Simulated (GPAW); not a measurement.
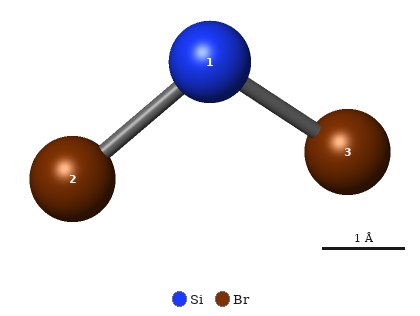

**Figure 1.** The structure as given in the input (ball-and-stick view, seen at a tilt; atoms are numbered from 1 in the order of the input).

## SiBr$_{2}$: property calculation

SiBr$_{2}$, SMILES Br[Si]Br, computed with PBE/real-space grid, RKS, scalar-relativistic datasets (GPAW 26.7.0).

The geometry comes from this level: GFN2-xTB.

The input (mol.py)
```python
import numpy as np
from ase.io.zmatrix import parse_zmatrix
from ase.units import Debye
from gpaw import GPAW

atoms = parse_zmatrix("""
Si
Br 1 2.258918
Br 1 2.260193 2 100.20258
""")
atoms.center(vacuum=4.5)

calc = GPAW(mode='fd', maxiter=150, h=0.18, xc='PBE', txt='-')
atoms.calc = calc

energy = atoms.get_potential_energy()
print(f'Energy: {energy:.5f} eV')
forces = atoms.get_forces()
print('Forces (eV/Ang)')
for symbol, f in zip(atoms.symbols, forces):
    print(f'{symbol:2} {f[0]:9.4f} {f[1]:9.4f} {f[2]:9.4f}')
dipole = atoms.get_dipole_moment() / Debye
print(f'Dipole = {np.linalg.norm(dipole):.3f} D')
homo, lumo = calc.get_homo_lumo()
print(f'HOMO: {homo:.3f} eV')
print(f'LUMO: {lumo:.3f} eV')
print(f'Gap                     {lumo - homo:.3f} eV')
```

Run as:
```bash
python mol.py
```

What the program printed
```
__  _  _
 | _ |_)|_||  |
 |__||  | ||/\| - 26.7.0

units:  Angstrom and eV
cores:  1
OpenMP: False

Versions:
  Python: 3.12.14
  ASE:    3.29.0
  Numpy:  2.5.5
  Scipy:  1.18.1
  Libxc:  7.0.0

        _gpaw.cpython-312-x86_64-linux-gnu.so

Input parameters:
  mode=FD(),
  h=0.18,
  maxiter=150,
  xc=XC(name='PBE')

Diagonalizing LCAO Hamiltonian
Converting LCAO to fd mode
        .----------------------------.
       /|                            |
      / |                            |
     /  |                            |
    /   |                            |
   /    |                            |
  /     |                            |
 *      |                            |
 |      |       Br                   |
 |      |                            |
 |      |       Si    Br             |
 |      .----------------------------.
 |     /                            /
 |    /                            /
 |   /                            /
 |  /                            /
 | /                            /
 |/                            /
 *----------------------------*

Atoms  # Å, Bohr magnetons
|   | symbol |        x |        y |        z |    initial magnetic moments |
|---|--------|----------|----------|----------|-----------------------------|
| 0 |     Si | 4.900346 | 4.500000 | 4.500000 | ( 0.0000,  0.0000,  0.0000) |
| 1 |     Br | 7.159264 | 4.500000 | 4.500000 | ( 0.0000,  0.0000,  0.0000) |
| 2 |     Br | 4.500000 | 6.724454 | 4.500000 | ( 0.0000,  0.0000,  0.0000) |

Unit cell  # Å
| periodic |         x |         y |        z |   lengths |    angles |
|----------|-----------|-----------|----------|-----------|-----------|
|       no | 11.659264 |  0.000000 | 0.000000 | 11.659264 | 90.000000 |
|       no |  0.000000 | 11.224454 | 0.000000 | 11.224454 | 90.000000 |
|       no |  0.000000 |  0.000000 | 9.000000 |  9.000000 | 90.000000 |

Number of symmetries: 2
Symmetry operations  # r_c * U_cc + t_c -> r_c
|   | kind |            matrix            |
|---|------|------------------------------|
| 0 |  E   |  1, 0, 0,  0, 1, 0,  0, 0, 1 |
| 1 |  σ   |  1, 0, 0,  0, 1, 0,  0, 0,-1 |

BZ-sampling:
  Number of BZ points: 1
  Number of IBZ points: 1

  Monkhorst-Pack size: [1, 1, 1]
  Monkhorst-Pack shift: [0, 0, 0]

K-points  # in reciprocal-cell coordinates
|   |                                coordinates |     weight |
|---|--------------------------------------------|------------|
| 0 | (  0.00000000,   0.00000000,   0.00000000) | 1.00000000 |

Uniform wave function grid shape: (np.int64(63), np.int64(63), np.int64(51))
Spin-components: 1 (collinear spins)
Bands:           12
Projectors:      15
Spin-degeneracy: 2
Datatype:        float64

  Storage: CPU
  Wave functions: 19_432_224 bytes (19_432_224 per core)

Parallelization:
  kpt:    1
  domain: 1
  band:   1

Density:
  Valence electrons: 18.0
  Components: 1
  Grid points: [64 64 52]
  Charge: 0.0  # |e|

Potential:
  Grid points: [64 64 52]

species:
  Si:
    name:    Silicon
    Z:       14.0
    valence: 4
    core:    10
    charge:  0.0  # [|e|]
    file:    Si.PBE.gz
    compensation charges:
      type: gauss
      rc: 0.33  # [Å]
      lmax: 2
    cutoffs:
      filter: 1.86  # [Å]
      core: 2.06  # [Å]
    projectors
    | kind |    occ | energy [eV] | rcut [Å] |
    |------|--------|-------------|----------|
    |   3s |  2.000 |     -10.812 |    1.058 |
    |   3p |  2.000 |      -4.081 |    1.058 |
    |    s |        |      16.399 |    1.058 |
    |    p |        |      23.130 |    1.058 |
    |    d |        |       0.000 |    1.058 |

    Using partial waves for Si as LCAO basis

  Br:
    name:    Bromine
    Z:       35.0
    valence: 7
    core:    28
    charge:  0.0  # [|e|]
    file:    Br.PBE.gz
    compensation charges:
      type: gauss
      rc: 0.35  # [Å]
      lmax: 2
    cutoffs:
      filter: 1.98  # [Å]
      core: 2.38  # [Å]
    projectors
    | kind |    occ | energy [eV] | rcut [Å] |
    |------|--------|-------------|----------|
    |   4s |  2.000 |     -20.121 |    1.111 |
    |   4p |  5.000 |      -7.861 |    1.111 |
    |    s |        |       7.091 |    1.111 |
    |    p |        |      19.351 |    1.111 |
    |    d |        |       0.000 |    1.111 |

    Using partial waves for Br as LCAO basis

Reference energy: -149690.839709  # eV

eigensolver:
  PPCG
  Converge bands: occupied
  niter=2

density mixing:
  MSR1-Mixer
  Pratt-step length: 0.05
  Maximum mixing coefficient: 0.75
  Old densities: 10
  SVD Regularization: 0.005
  Good broyden scale: 1.0
  Trust region scale: 1.0
  Backstep threshold: 4.0
  History deletion threshold: 6.0
  Fourier metric: weight=20.0, sigma=0.015

occupation numbers:
  # Zero width

FastPoissonSolver using
    Stencil: 6*3+1=19 point O(h^6) finite-difference Laplacian
    FFT axes: []
    FST axes: [np.int64(2), np.int64(0), np.int64(1)]

xc functional:
  name: PBE with 2 nearest neighbor stencil
interpolation: tri-quintic # 5. degree polynomial

Initialization done in: 2.910 s

convergence criteria:
- Maximum [total energy] change in last 3 cyles: 0.0005 eV / valence electron
- Maximum integral of absolute [dens]ity change: 0.0001 electrons / valence electron
- Maximum integral of absolute [eigenst]ate change: 4e-08 eV^2 / valence electron
maximum number of iterations: 150

SCF iterations
|iter     |     time |      energy | eigst |  dens |
|---------|----------|-------------|-------|-------|
|iter:   1| 00:00:04 |   -9.500741 | +0.49 |       |
|iter:   2| 00:00:06 |   -9.488015 | -0.59 | -1.10 |
|iter:   3| 00:00:08 |   -9.315574 | -0.29 | -1.14 |
|iter:   4| 00:00:09 |   -9.301966 | -1.08 | -1.55 |
|iter:   5| 00:00:11 |   -9.301744 | -1.86 | -1.96 |
|iter:   6| 00:00:13 |   -9.302005c| -2.51 | -2.49 |
|iter:   7| 00:00:14 |   -9.302035c| -3.45 | -2.99 |
|iter:   8| 00:00:16 |   -9.302041c| -4.27 | -3.44 |
|iter:   9| 00:00:18 |   -9.302041c| -5.01 | -3.96 |
|iter:  10| 00:00:19 |   -9.302041c| -5.82 | -4.36c|
|iter:  11| 00:00:21 |   -9.302041c| -6.46 | -4.88c|
|iter:  12| 00:00:23 |   -9.302041c| -7.17 | -5.33c|
|iter:  13| 00:00:24 |   -9.302041c| -7.52c| -5.78c|

Converged in 13 steps
SCF loop duration: 20.881 s (1.606 s/step)
Energy contributions relative to reference atoms: (reference = -149690.839709)

Energy contributions:
  Kinetic:          14.614330
  Coulomb:         -15.708484
  Zero:              0.000522
  External:          0.000000
  Xc:               -8.208409
  Entropy:           0.000000
  Spinorbit:         0.000000
  ----------------------------
  Free energy:      -9.302041
  Extrapolated:     -9.302041

dipole moment: (-0.117431, -0.143802, 0.000000)  # |e|*Ang

Fermi level: -5.187
Eigenvalues  # (at kpt = [0.000, 0.000, 0.000])
| band index |      eig [eV] | occ [0-2] |
|------------|---------------|-----------|
|          0 |       -20.530 |     2.000 |
|          1 |       -20.021 |     2.000 |
|          2 |       -12.491 |     2.000 |
|          3 |        -9.413 |     2.000 |
|          4 |        -8.429 |     2.000 |
|          5 |        -8.346 |     2.000 |
|          6 |        -7.608 |     2.000 |
|          7 |        -7.121 |     2.000 |
|          8 |        -6.561 |     2.000 |
|          9 |        -3.813 |     0.000 |
|         10 |        -1.356 |     0.000 |
|         11 |        -1.348 |     0.000 |

Gap: 2.748 eV
Transition (v -> c):
  (s=0, k=0, n=8, [0.00, 0.00, 0.00]) -> (s=0, k=0, n=9, [0.00, 0.00, 0.00])
No difference between direct/indirect transitions
vacuum-level: 0.000  # V
Energy: -9.30204 eV

Forces  # eV/Ang
|        x |        y |       z |
|----------|----------|---------|
| -0.07641 | -0.07815 | 0.00000 |  # Si   0
|  0.22461 | -0.10845 | 0.00000 |  # Br   1
| -0.14795 |  0.18329 | 0.00000 |  # Br   2

Force computation time: 0.134  # s
Forces (eV/Ang)
Si   -0.0764   -0.0781    0.0000
Br    0.2246   -0.1085    0.0000
Br   -0.1479    0.1833    0.0000
Dipole = 0.892 D
HOMO: -6.561 eV
LUMO: -3.813 eV
Gap                     2.748 eV
```

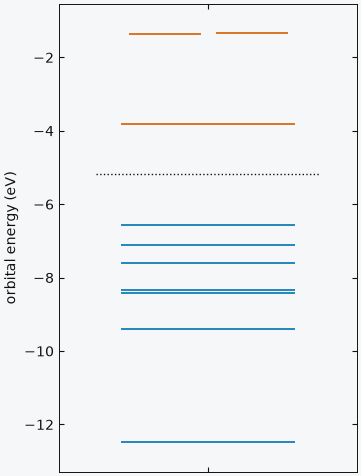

**Figure 2.** Orbital energies near the frontier; the dotted line parts filled from empty levels, and levels within 0.02 eV of each other stand side by side. Highest filled −6.56 eV, lowest empty −3.81 eV, 2.75 eV apart.

Summary

- outcome: converged
- energy relative to the program's reference atoms: −9.3020 eV
- largest force: 0.249 eV/Å
- HOMO: −6.56 eV
- LUMO: −3.81 eV
- dipole moment: 0.89 D
- hardware: 1 thread of Intel Xeon @ 2.50GHz (Skylake/Cascade Lake), 192 GiB of memory available, shared host
- wall time: 25 s
- peak memory: 0.53 GiB
